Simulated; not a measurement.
Geometry relaxation, with input and output: C3H8Si (charge +1) (part 1 of 2)

System: C3H8Si, charge +1, multiplicity 2.
Method: wB97X-V/def2-SVP, UKS.

The geometry comes from this level: PBE0-D4/def2-TZVP. Figures and captions count atoms from 1; the log counts them from 0 in places.

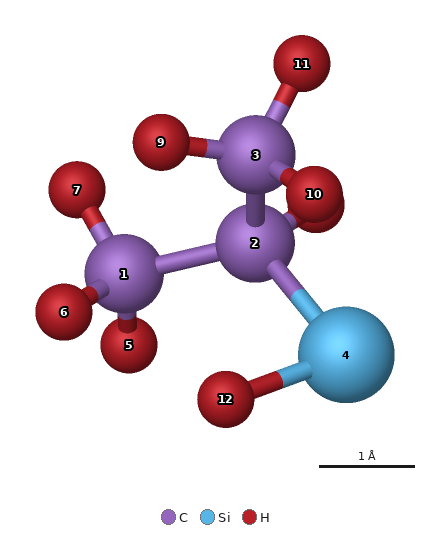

Fig. 1: The starting structure (ball-and-stick view, seen at a tilt; atoms are numbered from 1 in the order of the input). Bond lengths as drawn: C–C 1.51 to 1.53 Å, C–H 1.09 to 1.15 Å, C–Si 1.90 Å and H–Si 1.53 Å.

The input:
```yaml
crystal:
  periodic: [false, false, false]
  atoms:
    - symbol: C
      position_ang: [-0.253100, 0.907000, -1.062800]
    - symbol: C
      position_ang: [0.097600, -0.436300, -0.460200]
    - symbol: C
      position_ang: [0.789900, -0.357500, 0.904100]
    - symbol: Si
      position_ang: [-1.169000, -1.505700, 0.467600]
    - symbol: H
      position_ang: [-0.840100, 0.787500, -1.976500]
    - symbol: H
      position_ang: [-0.850600, 1.498900, -0.364400]
    - symbol: H
      position_ang: [0.640200, 1.486400, -1.322400]
    - symbol: H
      position_ang: [0.694200, -1.034400, -1.150400]
    - symbol: H
      position_ang: [0.750400, 0.645900, 1.325000]
    - symbol: H
      position_ang: [0.284700, -1.010900, 1.698600]
    - symbol: H
      position_ang: [1.807500, -0.747500, 0.908500]
    - symbol: H
      position_ang: [-1.874800, -0.288600, 1.067000]
basis:
  gaussian: {orbitals: def2-SVP}
relax: {}
hamiltonian: {xc: {name: wB97X-V}}
total_charge: 1
magnetization: {spin_polarized: true, initial_magnetization: 1}
```

Launch command:
```bash
dft run input.yaml --threads 1 --pin off --max-ram 3480MiB --events-out events.jsonl --progress --plain --runs-dir runs
```

The program's output:
```
The last accepted step is kept in runs//last_step.txt (removed where the run ends without a failure and the disk answers)
Functional definition: wB97X-V
  name "wB97X-V"
  parameter omega = 0.3/bohr
  parameter cx = 0.167
  parameter cx1 = 0.603
  parameter cx2 = 1.194
  parameter css0 = 0.556
  parameter css1 = -0.257
  parameter cos0 = 1.219
  parameter cos1 = -1.850
  parameter b = 6.0
  parameter c = 0.01
  exchange = spin_sum(e_x_unif_sr(omega)*poly(b97_u_x, 1 - cx, cx1, cx2)) + cx*exact_x_sr(omega) + exact_x_lr(omega)
  correlation = spin_sum(e_c_pw_same_spin*poly(b97_u_same, css0, css1))
      + integral(e_c_pw_opposite_spin*poly(b97_u_opposite, cos0, cos1)) + vv10(b, c)
1113 factors; integrals over basis functions are off by at most 2.6e-4 eV
393 factors; integrals over basis functions are off by at most 3.5e-7 eV
mean field evaluation 1: about -11092.1729 eV, gradient 4.2e1 eV
mean field evaluation 2: about -11092.2064 eV, gradient 4.3e1 eV
mean field evaluation 4: about -11102.0059 eV, gradient 1.6e0 eV
mean field evaluation 8: about -11102.0462 eV, gradient 2.4e-1 eV
mean field evaluation 16: about -11102.0499 eV, gradient 2.8e-3 eV
mean field -11102.04989942 eV, -407.9928085640 hartree, gradient 8.4e-5 eV, S^2 0.755310; 0 other end points of the search recorded, 0 dependent functions left out
the calculation of the forces begins
reference -11102.04989807 eV, -407.9928085143 hartree; 20, 19 occupied and 80, 81 virtual orbitals, 1113 factors
relax step   1: F+E_penalty+E_count = -11102.04989942 eV  Δ(F+E_penalty+E_count) = +0.000e0 eV  max|allowed force component| = 2.236e0 eV/Å  Δτ_max = 0.0000 Å  (35 SCF iters, accepted)
these checks for a lower state are left out or cut short: starts, cluster_reference, orbital_swaps, neighbouring_geometries, increment
1113 factors; integrals over basis functions are off by at most 2.8e-4 eV
393 factors; integrals over basis functions are off by at most 3.6e-7 eV
mean field -11102.41524409 eV, -408.0062347330 hartree, gradient 1.7e-5 eV, S^2 0.754285; 0 other end points of the search recorded, 0 dependent functions left out
the calculation of the forces begins
reference -11102.41524276 eV, -408.0062346842 hartree; 20, 19 occupied and 80, 81 virtual orbitals, 1113 factors
relax step   2: F+E_penalty+E_count = -11102.41524409 eV  Δ(F+E_penalty+E_count) = -3.653e-1 eV  max|allowed force component| = 8.798e-1 eV/Å  Δτ_max = 0.1950 Å  (36 SCF iters, accepted)
these checks for a lower state are left out or cut short: starts, cluster_reference, orbital_swaps, neighbouring_geometries, increment
1113 factors; integrals over basis functions are off by at most 2.8e-4 eV
393 factors; integrals over basis functions are off by at most 3.6e-7 eV
mean field evaluation 32: about -11102.4469 eV, gradient 2.4e-2 eV
mean field -11102.46223428 eV, -408.0079615907 hartree, gradient 8.8e-5 eV, S^2 0.753532; 0 other end points of the search recorded, 0 dependent functions left out
the calculation of the forces begins
reference -11102.46223297 eV, -408.0079615425 hartree; 20, 19 occupied and 80, 81 virtual orbitals, 1113 factors
relax step   3: F+E_penalty+E_count = -11102.46223428 eV  Δ(F+E_penalty+E_count) = -4.699e-2 eV  max|allowed force component| = 5.268e-1 eV/Å  Δτ_max = 0.0876 Å  (32 SCF iters, accepted)
these checks for a lower state are left out or cut short: starts, cluster_reference, orbital_swaps, neighbouring_geometries, increment
1113 factors; integrals over basis functions are off by at most 3.0e-4 eV
393 factors; integrals over basis functions are off by at most 3.6e-7 eV
mean field -11102.39332846 eV, -408.0054293485 hartree, gradient 1.6e-5 eV, S^2 0.752226; 0 other end points of the search recorded, 0 dependent functions left out
the calculation of the forces begins
reference -11102.39332717 eV, -408.0054293010 hartree; 20, 19 occupied and 80, 81 virtual orbitals, 1113 factors
relax step   4: F+E_penalty+E_count = -11102.39332846 eV  Δ(F+E_penalty+E_count) = +6.891e-2 eV  max|allowed force component| = 1.522e0 eV/Å  Δτ_max = 0.1579 Å  (35 SCF iters, rejected (line search))
these checks for a lower state are left out or cut short: starts, cluster_reference, orbital_swaps, neighbouring_geometries, increment
1113 factors; integrals over basis functions are off by at most 2.8e-4 eV
393 factors; integrals over basis functions are off by at most 3.6e-7 eV
mean field -11102.48512824 eV, -408.0088029282 hartree, gradient 2.5e-5 eV, S^2 0.752820; 0 other end points of the search recorded, 0 dependent functions left out
the calculation of the forces begins
reference -11102.48512695 eV, -408.0088028805 hartree; 20, 19 occupied and 80, 81 virtual orbitals, 1113 factors
relax step   5: F+E_penalty+E_count = -11102.48512824 eV  Δ(F+E_penalty+E_count) = -2.289e-2 eV  max|allowed force component| = 5.031e-2 eV/Å  Δτ_max = 0.0755 Å  (35 SCF iters, accepted)
these checks for a lower state are left out or cut short: starts, cluster_reference, orbital_swaps, neighbouring_geometries, increment
1113 factors; integrals over basis functions are off by at most 2.8e-4 eV
393 factors; integrals over basis functions are off by at most 3.6e-7 eV
mean field -11102.48774077 eV, -408.0088989367 hartree, gradient 3.0e-5 eV, S^2 0.752683; 0 other end points of the search recorded, 0 dependent functions left out
the calculation of the forces begins
reference -11102.48773947 eV, -408.0088988890 hartree; 20, 19 occupied and 80, 81 virtual orbitals, 1113 factors
relax step   6: F+E_penalty+E_count = -11102.48774077 eV  Δ(F+E_penalty+E_count) = -2.613e-3 eV  max|allowed force component| = 5.933e-2 eV/Å  Δτ_max = 0.0472 Å  (32 SCF iters, accepted)
these checks for a lower state are left out or cut short: starts, cluster_reference, orbital_swaps, neighbouring_geometries, increment
1113 factors; integrals over basis functions are off by at most 2.9e-4 eV
393 factors; integrals over basis functions are off by at most 3.6e-7 eV
mean field -11102.48564588 eV, -408.0088219509 hartree, gradient 2.8e-5 eV, S^2 0.752720; 0 other end points of the search recorded, 0 dependent functions left out
the calculation of the forces begins
reference -11102.48564458 eV, -408.0088219033 hartree; 20, 19 occupied and 80, 81 virtual orbitals, 1113 factors
relax step   7: F+E_penalty+E_count = -11102.48564588 eV  Δ(F+E_penalty+E_count) = +2.095e-3 eV  max|allowed force component| = 1.163e-1 eV/Å  Δτ_max = 0.0376 Å  (32 SCF iters, rejected (line search))
these checks for a lower state are left out or cut short: starts, cluster_reference, orbital_swaps, neighbouring_geometries, increment
1113 factors; integrals over basis functions are off by at most 2.8e-4 eV
393 factors; integrals over basis functions are off by at most 3.6e-7 eV
mean field evaluation 64: about -11102.4883 eV, gradient 2.5e-5 eV
mean field -11102.48826390 eV, -408.0089181616 hartree, gradient 2.5e-5 eV, S^2 0.752681; 0 other end points of the search recorded, 0 dependent functions left out
the calculation of the forces begins
reference -11102.48826261 eV, -408.0089181140 hartree; 20, 19 occupied and 80, 81 virtual orbitals, 1113 factors
relax step   8: F+E_penalty+E_count = -11102.48826390 eV  Δ(F+E_penalty+E_count) = -5.231e-4 eV  max|allowed force component| = 6.908e-3 eV/Å  Δτ_max = 0.0183 Å  (31 SCF iters, accepted)
these checks for a lower state are left out or cut short: starts, cluster_reference, orbital_swaps, neighbouring_geometries, increment
1113 factors; integrals over basis functions are off by at most 2.9e-4 eV
393 factors; integrals over basis functions are off by at most 3.6e-7 eV
mean field -11102.48831776 eV, -408.0089201410 hartree, gradient 2.3e-5 eV, S^2 0.752667; 0 other end points of the search recorded, 0 dependent functions left out
the calculation of the forces begins
reference -11102.48831647 eV, -408.0089200933 hartree; 20, 19 occupied and 80, 81 virtual orbitals, 1113 factors
relax step   9: F+E_penalty+E_count = -11102.48831776 eV  Δ(F+E_penalty+E_count) = -5.386e-5 eV  max|allowed force component| = 7.938e-3 eV/Å  Δτ_max = 0.0111 Å  (30 SCF iters, accepted)
```

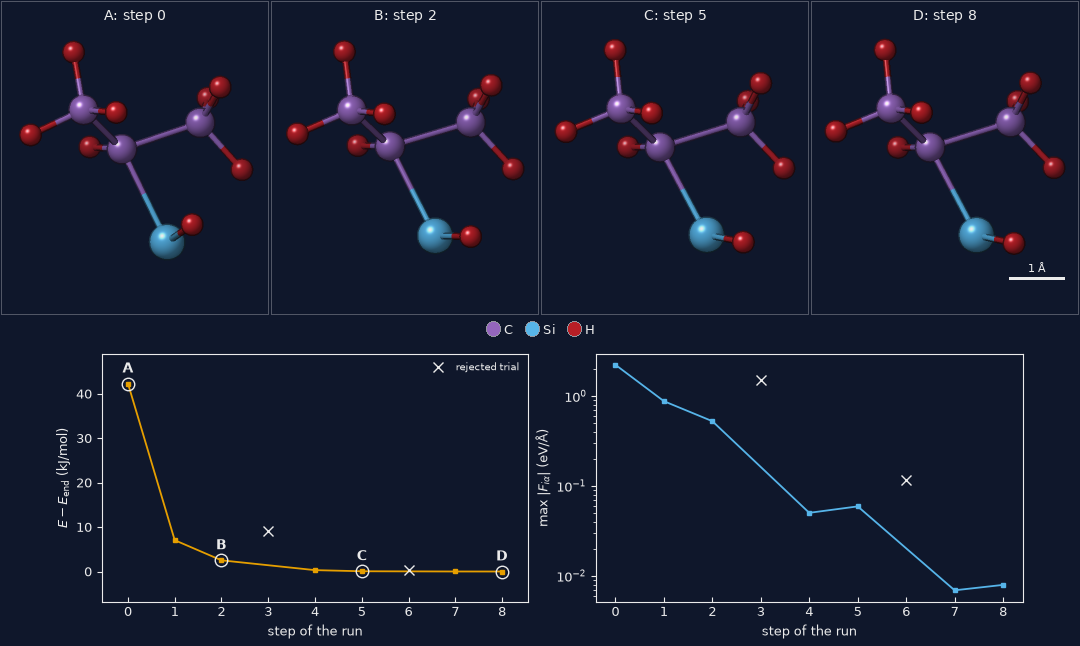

Fig. 2: Frames of the relaxation (ball-and-stick view, seen at a tilt) above the curves, on which the letters mark them (the first geometry is step 0 here and step 1 in the log).

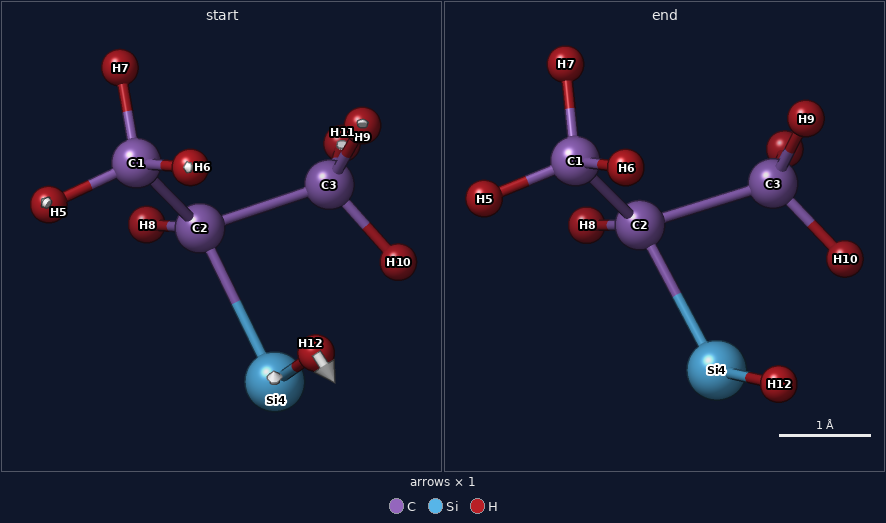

Fig. 3: Before (left) and after (right) the relaxation, at one scale (ball-and-stick view, seen at a tilt). The white arrows give the displacements, at true length. The largest move after the best rigid fit is that of H12, 0.41 Å. Largest moves by element: H 0.41 Å, Si 0.16 Å, C 0.05 Å. Distances before and after: C2–Si4 1.900 → 1.842 Å, C2–C3 1.532 → 1.565 Å, Si4–H12 1.529 → 1.496 Å, C1–C2 1.513 → 1.527 Å. Among the angles that change: C2–Si4–H12 92.9° → 116.9°, C1–C2–Si4 122.7° → 119.2°, C2–C1–H7 112.0° → 109.0°. After 8 geometry steps the energy has fallen by 42.3 kJ/mol. The largest force component goes from 2.2 to 0.0079 eV/Å. The line search rejected the trial steps at points 3, 6 (counted from 0) and went back. (Atoms are counted from 1 in the order of the input.)

Cost: the run behind this (12 atoms in its input) needed 2.8 min of wall time on one thread of Arm Neoverse V2. The host was shared, so the time is rough. The program was a development build.
